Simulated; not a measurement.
**InO (P-6m2): from the cell to its phonons**

Aim: the vibrations of InO (P-6m2), their spectra, and whether the structure is stable.

Program: an electronic-structure code. Level of theory: DFT r2SCAN, scalar-relativistic, plane waves, PAW. Results are calculated unless marked as measured.

## Step 1: The structure

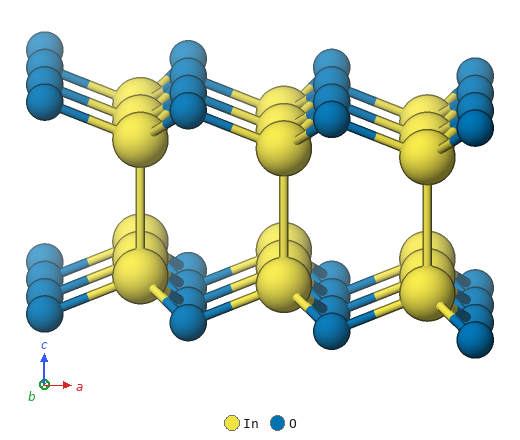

The cell as given, nearly edge on (indium yellow, oxygen blue). 3×3×1 cells are drawn. Bonds to atoms that aren't drawn are left out. Some periodic images of atoms are drawn too.

## Step 2: Relaxation

Harmonic phonons are second derivatives at a point where the forces vanish, and they are wanted at zero stress, so atoms and cell are relaxed first.

Contents of input.yaml:

```yaml
crystal:
  lattice:
    - [3.4536138013, 0.0, 0.0]
    - [-1.7268069007, 2.9909172868, 0.0]
    - [0.0, 0.0, 15.8771]
  atoms:
    - { symbol: In, position: [0.66666667, 0.33333333, 0.590021] }
    - { symbol: In, position: [0.66666667, 0.33333333, 0.409979] }
    - { symbol: O, position: [0.0, 0.0, 0.639867] }
    - { symbol: O, position: [0.0, 0.0, 0.360133] }
kpoints:
  mp_grid: { grid: [9, 9, 2] }
hamiltonian:
  xc: r2scan
scf:
  occupations: { method: gaussian, width: 0.02 }
output:
  forces: true
  stress: true
  eigenvalues: true
  write_density: true
  write_potential: true
  elf: true
  volumetric_format: npy
relax:
  adjacent_minimum: "off"
  f_tol: 0.005
  max_steps: 80
  cell: { stress_tol: 0.05 }
```

The run is started by

```
> dft run input.yaml --threads 4 --pin off --max-ram 7168MiB --backend cpu --events-out ev --progress --plain --runs-dir out
```

Numbers of over 12 decimals in the logs are rounded to 6 here.

The program printed:

```text
Engine: dft, aarch64-unknown-linux-gnu
Pseudopotentials: kind: paw
Pseudopotential: In, paw, valence charge 13, recommended cutoff 500 eV (meta_gga), In.paw
Pseudopotential: O, paw, valence charge 6, recommended cutoff 500 eV (meta_gga), O.paw
Functional definition: r2SCAN
  parameter k0 = 0.174
  parameter k1 = 0.065
  parameter a1 = 4.9479
  exchange = r2scan_x(k0 = k0, k1 = k1, a1 = a1)
  correlation = r2scan_c
Crystal: 4 atoms, lattice volume = 164.002 Å³
Basis set: ecut = 500 eV, 4161 PW (Γ), exchange–correlation on 108×108×480 points (64 copies of the dense FFT grid, shifted against one another)
Bands: 23, of which v1, the nominal top of the filled ones, is band 19 counted from 1 (18 counted from 0)
Symmetry: 12 space group operations
Space group: P-6m2 (ITA 187), of the structure as read, at distance tolerance 5.5e-5 Å
k-points: 24 of 162 (time reversal used)
Non-local potential: In, projectors of the file, l = 0: 2, l = 1: 2, l = 2: 2, l = 3: 2
Non-local potential: O, projectors of the file, l = 0: 2, l = 1: 2, l = 2: 1
PAW form: soft (Blöchl's): semilocal exchange-correlation on the pseudo side does not see the compensation charge
PAW frozen core: In, regenerated for the run's functional (the file was generated under x = pbe(κ = 0.804, μ = 0.219515), c = pbe(β = 0.066725))
PAW frozen core: O, regenerated for the run's functional (the file was generated under x = pbe(κ = 0.804, μ = 0.219515), c = pbe(β = 0.066725))
PAW one-centre angular grid: In, 590 points (default); XC on 289 of its mesh's 2783 points in the sphere
PAW one-centre angular grid: O, 302 points (default); XC on 160 Gauss nodes
Initial density: superposition of atomic densities (neutral atoms: chi_scale 0, normalization atom), corrected by the library's trained network
Initial wavefunctions: pseudopotential atomic-orbital guess
Functional: x = r2scan, c = r2scan; τ floored in thin density (d = 2e-4 eV/Å³)
SCF iter   1: F=—  HF=-12360.541962 eV  |F-HF|=—  |Δ(HF+E_count)|=         —  Δρ=6.44e-3  dr2=4.49e-2  dr2_τ=8.52e-2  ethr=1.77e-3  ⟨swp⟩=7.9  Hψ=3132  notcnv=0
preconditioner: auto → Resta (q_TF=auto, 2.138 Å⁻¹)  ε∞=2.3  [insulator: Δε(μ)=0.764 eV  Ē_g=15.606 eV  σ=0.020 eV  W_gap=1.00  n_scr=28 (ndim 8)  ℏωp=17.9 eV  f_vac=0.557  D(μ)=0.00/eV (n_scr^D=0)  ε∞_Penn≈2.3  vacuum switching on, ρ_ref=1.8e-2 e/Å³]
SCF iter   2: F=—  HF=-12360.580224 eV  |F-HF|=—  |Δ(HF+E_count)|=   3.83e-2  Δρ=2.91e-3  dr2=1.10e-2  dr2_τ=4.32e-4  ethr=1.18e-4  ⟨swp⟩=3.1  Hψ=1344  notcnv=0
SCF iter   3: F=—  HF=-12360.582608 eV  |F-HF|=—  |Δ(HF+E_count)|=   2.38e-3  Δρ=2.06e-3  dr2=6.16e-3  dr2_τ=7.70e-4  ethr=2.88e-5  ⟨swp⟩=3.1  Hψ=1161  notcnv=0
SCF iter   4: F=—  HF=-12360.581546 eV  |F-HF|=—  |Δ(HF+E_count)|=   1.06e-3  Δρ=3.18e-4  dr2=1.68e-4  dr2_τ=2.29e-5  ethr=1.62e-5  ⟨swp⟩=2.6  Hψ=860  notcnv=0
SCF iter   5: F=—  HF=-12360.581612 eV  |F-HF|=—  |Δ(HF+E_count)|=   6.63e-5  Δρ=7.89e-5  dr2=6.93e-6  dr2_τ=5.32e-7  ethr=4.41e-7  ⟨swp⟩=3.0  Hψ=1136  notcnv=0
SCF iter   6: F=—  HF=-12360.581646 eV  |F-HF|=—  |Δ(HF+E_count)|=   3.43e-5  Δρ=2.31e-5  dr2=6.85e-7  dr2_τ=7.29e-8  ethr=1.82e-8  ⟨swp⟩=2.8  Hψ=1044  notcnv=0
SCF iter   7: F=-12360.581647 eV  HF=-12360.581647 eV  |F-HF|=1.83e-8  |Δ(HF+E_count)|=   4.28e-7  Δρ=3.66e-6  dr2=1.55e-8  dr2_τ=3.12e-9  ethr=2.63e-10  ⟨swp⟩=12.8  Hψ=5172  notcnv=0
SCF 1 converged in 7 iterations: F = -12360.581647 eV  dr2 = 1.55e-8
  greatest PAW one-centre occupation: 0.985 electrons in one spin orbital (limit 2), on the In atom at site 1 (counted from 0), in its partial waves of l = 2
relax step   1: F+E_penalty+E_count = -12360.58164688 eV  Δ(F+E_penalty+E_count) = +0.000e0 eV  max|allowed force component| = 4.065e-1 eV/Å  Δτ_max = 0.0000 Å  P = -1.745 GPa  Ω = 164.002 Å³  (7 SCF iters, dr2 threshold 1.00e-7 eV, accepted)
Crystal: 4 atoms, lattice volume = 159.969 Å³
Basis set: ecut = 500 eV, 4113 PW (Γ), exchange–correlation on 108×108×480 points (64 copies of the dense FFT grid, shifted against one another)
Initial density: handed on by an earlier stage of this run
Initial wavefunctions: those handed on with the density
iter 1 solved again at ethr=3.29e-4 eV; its pass at ethr=3.10e-3 eV (dr2=1.25e-1 eV) is discarded
SCF iter   1: F=—  HF=-12360.291374 eV  |F-HF|=—  |Δ(HF+E_count)|=         —  Δρ=1.10e-2  dr2=1.27e-1  dr2_τ=9.90e-1  ethr=3.29e-4  ⟨swp⟩=1.7  Hψ=3463  notcnv=0
preconditioner: auto → none  [insulator: Δε(μ)=1.057 eV  Ē_g=15.792 eV  σ=0.020 eV  W_gap=1.00  n_scr=16 (ndim 8)  ℏωp=18.1 eV  f_vac=0.572  D(μ)=0.00/eV (n_scr^D=0)  ε∞_Penn≈2.3]
SCF iter   2: F=—  HF=-12360.581776 eV  |F-HF|=—  |Δ(HF+E_count)|=   2.90e-1  Δρ=4.85e-3  dr2=2.59e-2  dr2_τ=5.11e-3  ethr=3.29e-4  ⟨swp⟩=3.4  Hψ=1210  notcnv=0
SCF iter   3: F=—  HF=-12360.577185 eV  |F-HF|=—  |Δ(HF+E_count)|=   4.59e-3  Δρ=2.55e-3  dr2=3.44e-3  dr2_τ=4.45e-4  ethr=6.83e-5  ⟨swp⟩=3.7  Hψ=1132  notcnv=0
SCF iter   4: F=—  HF=-12360.579208 eV  |F-HF|=—  |Δ(HF+E_count)|=   2.02e-3  Δρ=1.10e-3  dr2=3.08e-3  dr2_τ=1.54e-4  ethr=9.06e-6  ⟨swp⟩=3.9  Hψ=1253  notcnv=0
SCF iter   5: F=—  HF=-12360.578560 eV  |F-HF|=—  |Δ(HF+E_count)|=   6.48e-4  Δρ=2.80e-4  dr2=5.50e-5  dr2_τ=7.88e-6  ethr=8.10e-6  ⟨swp⟩=2.6  Hψ=968  notcnv=0
SCF iter   6: F=—  HF=-12360.578586 eV  |F-HF|=—  |Δ(HF+E_count)|=   2.55e-5  Δρ=7.12e-5  dr2=2.56e-6  dr2_τ=3.18e-7  ethr=1.45e-7  ⟨swp⟩=2.7  Hψ=1099  notcnv=0
SCF iter   7: F=-12360.578587 eV  HF=-12360.578587 eV  |F-HF|=5.80e-8  |Δ(HF+E_count)|=   1.88e-6  Δρ=1.12e-5  dr2=1.70e-7  dr2_τ=9.10e-9  ethr=1.05e-9  ⟨swp⟩=13.6  Hψ=5320  notcnv=0
SCF 2 converged in 7 iterations: F = -12360.578587 eV  dr2 = 1.70e-7
relax step   2: F+E_penalty+E_count = -12360.57858742 eV  Δ(F+E_penalty+E_count) = +3.059e-3 eV  max|allowed force component| = 6.926e-1 eV/Å  Δτ_max = 0.0934 Å  P = +0.613 GPa  Ω = 159.969 Å³  energy of the carried Pulay correction = +5.329e-4 eV  (7 SCF iters, dr2 threshold 4.00e-7 eV, rejected (line search))
Crystal: 4 atoms, lattice volume = 159.945 Å³
Basis set: ecut = 500 eV, 4077 PW (Γ), exchange–correlation on 108×108×480 points (64 copies of the dense FFT grid, shifted against one another)
iter 1 solved again at ethr=1.42e-4 eV; its pass at ethr=3.10e-3 eV (dr2=5.38e-2 eV) is discarded
SCF iter   1: F=—  HF=-12360.492454 eV  |F-HF|=—  |Δ(HF+E_count)|=         —  Δρ=7.45e-3  dr2=5.38e-2  dr2_τ=5.43e-1  ethr=1.42e-4  ⟨swp⟩=1.9  Hψ=3417  notcnv=0
preconditioner: auto → none  [insulator: Δε(μ)=0.523 eV  Ē_g=15.677 eV  σ=0.020 eV  W_gap=1.00  n_scr=16 (ndim 8)  ℏωp=18.1 eV  f_vac=0.560  D(μ)=0.00/eV (n_scr^D=0)  ε∞_Penn≈2.3]
SCF iter   2: F=—  HF=-12360.622556 eV  |F-HF|=—  |Δ(HF+E_count)|=   1.30e-1  Δρ=2.94e-3  dr2=1.96e-2  dr2_τ=1.51e-3  ethr=1.42e-4  ⟨swp⟩=3.5  Hψ=1227  notcnv=0
SCF iter   3: F=—  HF=-12360.619276 eV  |F-HF|=—  |Δ(HF+E_count)|=   3.28e-3  Δρ=2.30e-3  dr2=3.95e-3  dr2_τ=3.13e-4  ethr=5.15e-5  ⟨swp⟩=2.8  Hψ=1232  notcnv=0
SCF iter   4: F=—  HF=-12360.620240 eV  |F-HF|=—  |Δ(HF+E_count)|=   9.64e-4  Δρ=1.42e-3  dr2=2.18e-3  dr2_τ=3.17e-4  ethr=1.04e-5  ⟨swp⟩=2.4  Hψ=1150  notcnv=0
SCF iter   5: F=—  HF=-12360.619986 eV  |F-HF|=—  |Δ(HF+E_count)|=   2.54e-4  Δρ=2.37e-4  dr2=8.40e-5  dr2_τ=4.33e-6  ethr=5.74e-6  ⟨swp⟩=2.4  Hψ=838  notcnv=0
SCF iter   6: F=—  HF=-12360.619982 eV  |F-HF|=—  |Δ(HF+E_count)|=   4.21e-6  Δρ=6.70e-5  dr2=4.23e-6  dr2_τ=3.48e-7  ethr=2.21e-7  ⟨swp⟩=2.0  Hψ=1007  notcnv=0
SCF iter   7: F=—  HF=-12360.619978 eV  |F-HF|=—  |Δ(HF+E_count)|=   3.39e-6  Δρ=1.89e-5  dr2=7.93e-7  dr2_τ=1.27e-8  ethr=1.11e-8  ⟨swp⟩=2.2  Hψ=997  notcnv=0
SCF iter   8: F=—  HF=-12360.620001 eV  |F-HF|=—  |Δ(HF+E_count)|=   2.29e-5  Δρ=6.18e-6  dr2=8.58e-8  dr2_τ=1.34e-9  ethr=2.09e-9  ⟨swp⟩=2.8  Hψ=980  notcnv=0
SCF iter   9: F=—  HF=-12360.620001 eV  |F-HF|=—  |Δ(HF+E_count)|=   3.39e-9  Δρ=1.53e-6  dr2=5.74e-9  dr2_τ=1.50e-10  ethr=2.26e-10  ⟨swp⟩=2.3  Hψ=966  notcnv=0
SCF iter  10: F=-12360.620001 eV  HF=-12360.620001 eV  |F-HF|=2.00e-11  |Δ(HF+E_count)|=  3.71e-10  Δρ=1.46e-7  dr2=1.61e-11  dr2_τ=3.94e-12  ethr=1.00e-12  ⟨swp⟩=7.3  Hψ=4091  notcnv=0
SCF 3 converged in 10 iterations: F = -12360.620001 eV  dr2 = 1.61e-11
  greatest PAW one-centre occupation: 0.985 electrons in one spin orbital (limit 2), on the In atom at site 0 (counted from 0), in its partial waves of l = 2
relax step   3: F+E_penalty+E_count = -12360.62000131 eV  Δ(F+E_penalty+E_count) = -3.835e-2 eV  max|allowed force component| = 2.714e-2 eV/Å  Δτ_max = 0.0277 Å  P = -0.166 GPa  Ω = 159.945 Å³  energy of the carried Pulay correction = +5.361e-4 eV  (10 SCF iters, accepted)
[...]
relax step   4: F+E_penalty+E_count = -12360.62038779 eV  Δ(F+E_penalty+E_count) = -3.865e-4 eV  max|allowed force component| = 1.217e-3 eV/Å  Δτ_max = 0.0014 Å  P = +0.015 GPa  Ω = 159.412 Å³  energy of the carried Pulay correction = +6.075e-4 eV  (6 SCF iters, dr2 threshold 1.09e-7 eV, accepted)
Basis set: ecut = 500 eV, 4077 PW (Γ), exchange–correlation on 100×100×480 points (64 copies of the dense FFT grid, shifted against one another)
Initial wavefunctions: pseudopotential atomic-orbital guess (no wavefunctions were taken with the density)
iter 1 solved again at ethr=4.12e-8 eV; its pass at ethr=3.10e-3 eV (dr2=1.57e-5 eV) is discarded
SCF iter   1: F=—  HF=-12360.619725 eV  |F-HF|=—  |Δ(HF+E_count)|=         —  Δρ=4.49e-5  dr2=3.50e-7  dr2_τ=1.34e-6  ethr=4.12e-8  ⟨swp⟩=4.1  Hψ=5068  notcnv=0
preconditioner: auto → none  [insulator: Δε(μ)=0.717 eV  Ē_g=15.691 eV  σ=0.020 eV  W_gap=1.00  n_scr=16 (ndim 8)  ℏωp=18.1 eV  f_vac=0.562  D(μ)=0.00/eV (n_scr^D=0)  ε∞_Penn≈2.3]
SCF iter   2: F=—  HF=-12360.619748 eV  |F-HF|=—  |Δ(HF+E_count)|=   2.35e-5  Δρ=2.26e-5  dr2=1.00e-7  dr2_τ=8.63e-8  ethr=9.22e-10  ⟨swp⟩=2.2  Hψ=1020  notcnv=0
SCF iter   3: F=—  HF=-12360.619748 eV  |F-HF|=—  |Δ(HF+E_count)|=   2.14e-7  Δρ=1.00e-5  dr2=1.71e-7  dr2_τ=1.94e-8  ethr=2.64e-10  ⟨swp⟩=2.0  Hψ=1008  notcnv=0
SCF iter   4: F=—  HF=-12360.619748 eV  |F-HF|=—  |Δ(HF+E_count)|=   2.06e-8  Δρ=1.45e-6  dr2=1.61e-9  dr2_τ=5.98e-10  ethr=2.64e-10  ⟨swp⟩=2.9  Hψ=1033  notcnv=0
SCF iter   5: F=—  HF=-12360.619748 eV  |F-HF|=—  |Δ(HF+E_count)|=  6.33e-10  Δρ=4.15e-7  dr2=4.94e-11  dr2_τ=4.86e-11  ethr=4.23e-12  ⟨swp⟩=2.8  Hψ=1079  notcnv=0
SCF iter   6: F=-12360.619748 eV  HF=-12360.619748 eV  |F-HF|=2.91e-11  |Δ(HF+E_count)|=  7.28e-11  Δρ=1.31e-7  dr2=5.34e-12  dr2_τ=4.09e-12  ethr=1.00e-12  ⟨swp⟩=8.0  Hψ=3310  notcnv=0
SCF 5 converged in 6 iterations: F = -12360.619748 eV  dr2 = 5.34e-12
relax step   5: F+E_penalty+E_count = -12360.61974830 eV  Δ(F+E_penalty+E_count) = +6.395e-4 eV  max|allowed force component| = 1.280e-3 eV/Å  Δτ_max = 0.0000 Å  P = +0.016 GPa  Ω = 159.412 Å³  stress off target by 2.08e-2 GPa  SCF on the basis re-selected at this cell (its energy is not comparable with the rows above)  (6 SCF iters)
basis re-selected at this cell: Δ(F+E_penalty+E_count) = +6.395e-4 eV, ΔP = +0.001 GPa vs the last step (what re-selecting the basis moved, of the pressure what is left beyond the Pulay correction that the steps carried, after the strain that the cell walked since its last selection, with what the two solves' SCF thresholds leave and, on support functions, any second-order correction that the steps lacked; it is no measure of the basis error at this ecutwfc). The dense FFT grid was sized anew with the basis: this SCF ran on 25×25×120 points, the steps before it on 27×27×120, so part of this shift can come from that change (see relax.cell in the input reference). [rest of the remark cut]
WARN: The output density's exchange-correlation potential varies sharply where the density is thin. Do not read a vacuum level from v_tot or v_xc, or from such a field of the output density. On a cell that repeats whose density bears no net charge and no dipole along the vacuum's axis use v_es (v_loc + v_h of the components); under efield.dipole_correction with no amplitude use v_es + v_field, which holds any externa [...]
SCF converged after 6 iterations
Free energy (F): -12360.619748 eV
Harris-Foulkes:  -12360.619748 eV  (|F-HF|=2.91e-11)
Internal energy: -12360.619748 eV  (E = F + TS)
E sigma→0 (E₀):  -12360.619748 eV
Fermi energy:    -0.101481 eV
--- Per-component energies (eV) ---
  E_band       = -410.698873
  E_kinetic    = 837.974398
  E_local      = -16037.174573  (includes V_loc(G=0)·N_el)
  E_nonlocal   = 834.612670
  E_hartree    = 7526.945501
  E_xc         = -546.050841
  E_vxc        = -421.538226  (∫ρ·V_xc dr)
  E_paw        = -8693.865173  (= ΣΔE_a)
  E_vpaw       = -706.968184  (= ΣTr[D̂ρ^β])
  E_aug_tail   = 0.001980  (compensation charges beyond the density's cutoff)
  E_vtau       = 28.502115  (kinetic-family band-sum trace: ∫τ·v_τ [+ j·A + Jᵃ·Aᵃ] dr)
  E_ewald      = 3715.069081
  E_core_change = 1.867210  (= ΣΔE_core)
  E_smearing   = -0.000000  (= −TS)
  E_closure    = 0.000000  (closes the sum)
  Σ components = -12360.619748   (vs F -12360.619748, Δ=0.00e0)
--- Forces (eV/Å), atoms counted from 1 ---
  atom   1  In     0.00000000    -0.00000000    -0.00023245
  atom   2  In     0.00000000    -0.00000000     0.00023245
  atom   3  O      0.00000000    -0.00000000     0.00128024
  atom   4  O     -0.00000000    -0.00000000    -0.00128024
  max |Σ_I F_I| component: 2.41e-16 eV/Å
--- Stress (GPa, compression-positive) ---
        0.020819      -0.000000      -0.000000
       -0.000000       0.020819       0.000000
       -0.000000       0.000000       0.005159
  P = ⅓ Tr σ = 0.0156 GPa (0.156 kbar)
--- Band table (eV; the first three rows and the last of 24) ---
  k-point 0: bands = [... 15 lower, -2.3713, -2.3359, -2.3359, -1.3239, 0.2566, 3.3185, 6.1063, 6.2767]
  k-point 1: bands = [... 15 lower, -2.3713, -2.3359, -2.3359, -1.3239, 0.2566, 3.3194, 5.9170, 6.7064]
  k-point 2: bands = [... 15 lower, -2.7341, -2.4859, -2.4419, -1.1497, 0.8260, 3.7040, 6.3240, 6.4250]
  k-point 23: bands = [... 15 lower, -4.4565, -2.8462, -2.5783, -0.4599, 3.1926, 4.4544, 5.3602, 6.6993]
--- Relaxed structure (4 steps of the walk, 3 accepted, 1 SCFs on fresh bases) ---
  F+E_penalty+E_count = -12360.61974830 eV   max|allowed force component| = 1.280e-3 eV/Å   (the final SCF, on the basis selected at the relaxed cell)
  cell:  # Å, volume = 159.4122 Å³
    - [3.408780, 2.8492887270183883e-11, 0.0]
    - [-1.704390, 2.952090, 0.0]
    - [0.0, 0.0, 15.841377]
  atoms:
    - { symbol: In, position: [0.666667, 0.333333, 0.589257] }
    - { symbol: In, position: [0.666667, 0.333333, 0.410743] }
    - { symbol: O, position: [-9.251858607474687e-18, -1.8503717008154222e-17, 0.638075] }
    - { symbol: O, position: [-9.251858607474687e-18, -1.8503717008154222e-17, 0.361925] }
```

Wall time 56 s (4 threads of Arm Neoverse N1, shared host); peak memory 0.76 GiB.

Step by step:

```
step  energy less that of the first step (eV)  largest force component (eV/Å)  pressure (GPa)  volume (Å³)
   1                                   0.0000                          0.4065           -1.74       164.00
   2                                   0.0031                          0.6926            0.61       159.97
   3                                  -0.0384                          0.0271           -0.17       159.95
   4                                  -0.0387                          0.0012            0.01       159.41
  5*                                  -0.0381                          0.0013            0.02       159.41
```

Relaxation steps marked * repeat the geometry before them on a plane-wave basis chosen anew for their cell, so energy and pressure can jump there. Relaxation step 2 was tried and not accepted.

Forces are held to the 12 operations that the run works with; a distortion that breaks them can't arise in this run.

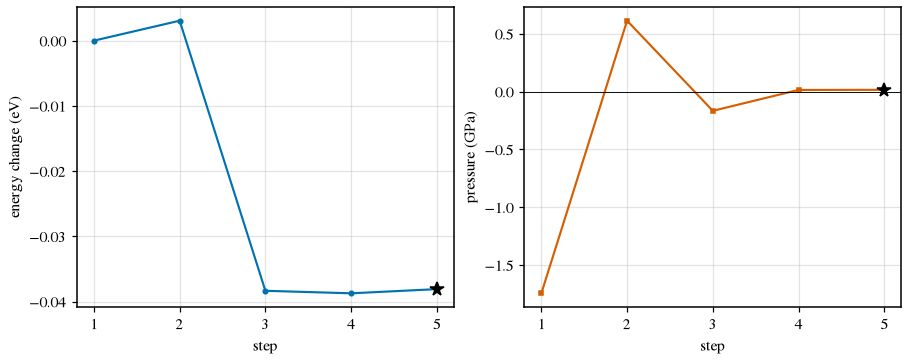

Energy and pressure along the relaxation. Stars mark steps on a basis chosen anew.

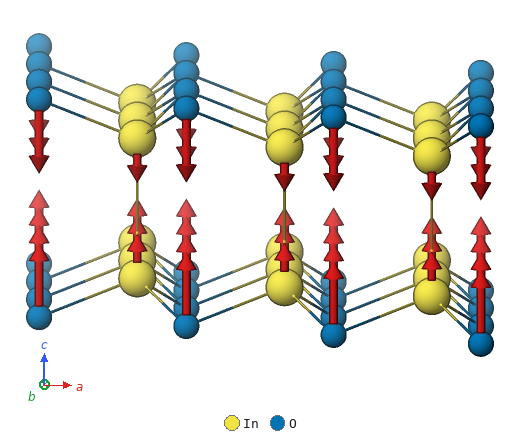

Displacements in the relaxation, exaggerated, measured against the changing cell; the longest in the cell stands for 0.03 Å. Bonds to atoms that aren't drawn are left out. 3×3×1 cells are drawn. Some periodic images of atoms are drawn too.

| conventional cell, symmetrised | before | after | change |
| --- | --- | --- | --- |
| a (Å) | 3.454 | 3.409 | -1.3 % |
| b (Å) | 3.454 | 3.409 | -1.3 % |

The atoms that moved most (Å, along periodic axes as changes of fractional coordinates times the final cell, across vacuum about the mean position):

| atom | dx | dy | dz | length |
| --- | --- | --- | --- | --- |
| O3 | 0.000 | 0.000 | -0.033 | 0.033 |
| O4 | 0.000 | 0.000 | 0.033 | 0.033 |
| In2 | 0.000 | 0.000 | 0.015 | 0.015 |
| In1 | 0.000 | 0.000 | -0.015 | 0.015 |

The relaxed structure:

```xyz
4
Lattice="3.4088 0.0000 0.0000 -1.7044 2.9521 0.0000 0.0000 0.0000 15.8414" Properties=species:S:1:pos:R:3
In    1.7044    0.9840    9.3346
In    1.7044    0.9840    6.5067
O     0.0000    0.0000   10.1080
O     0.0000    0.0000    5.7334
```

This step gave:

```
pressure           : 0.01560 GPa
gap on the k-mesh  : 0.7165 eV
volume per atom    : 39.85 Å³
direct gap on mesh : 1.580 eV
```

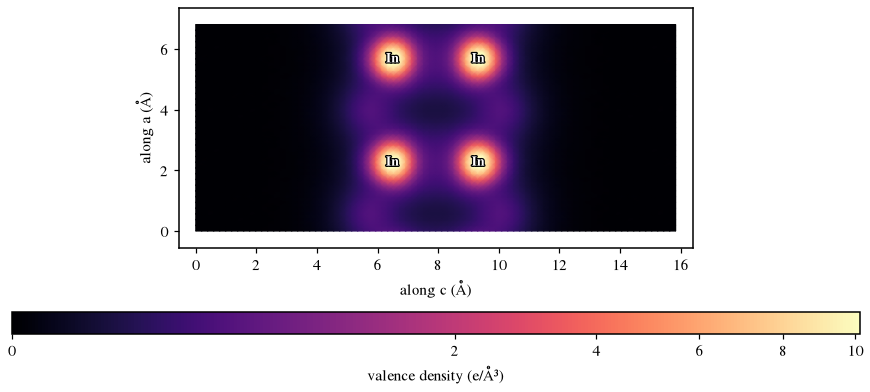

Valence density in the ca plane at fractional y = 0.333, with atoms of In within 0.2 Å of it. It is the smooth field of the valence electrons, not physical close to the nuclei. The colour scale is stretched toward low values.

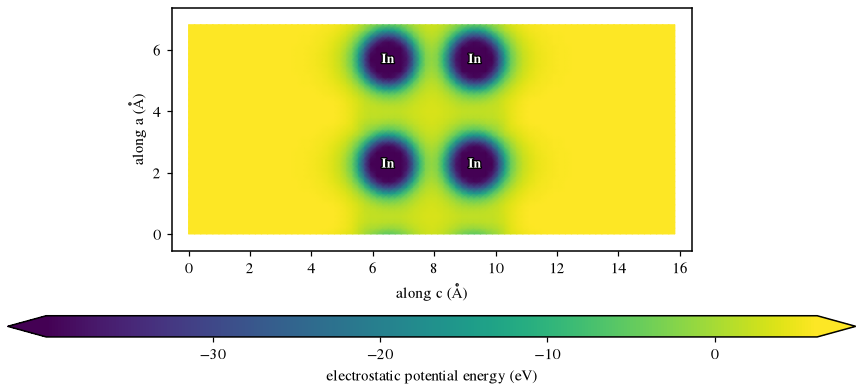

Electrostatic potential energy in the ca plane at fractional y = 0.333, with atoms of In within 0.2 Å of it. With pseudopotentials it is smooth inside the atoms' cores, unlike the true potential.

[end of part 1 of 2]

[Logs are printed without paths, hosts, clocks, repeated set-up lines and the standing remarks that a program may print on its own settings, such as how far it seeks lower states.]

[Hosts, paths, dates, database ids (printed as entryN), source tags and the programs' standing remarks are cut or masked in the printed files.]
